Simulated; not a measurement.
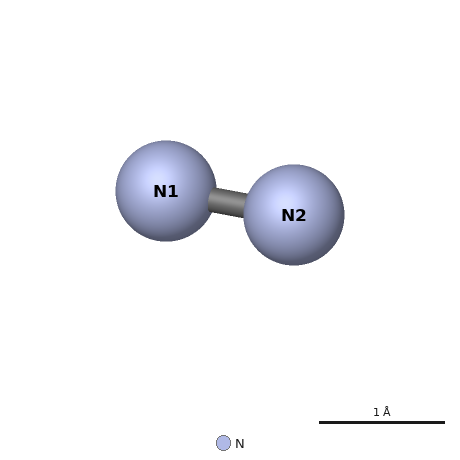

The geometry was computed by an optimisation with PBE0-D4/def2-TZVP. No frequency run is at hand to confirm it as a minimum.

Give the bond lengths.

| bond | length (Å) |
| --- | --- |
| N1–N2 | 1.089 |

Time and hardware: the PBE0-D4/def2-TZVP relaxation behind this (2 atoms in its input) took 1.1 s of wall time on 2 threads of Arm Neoverse V1. The host was shared, and the program was a development build.
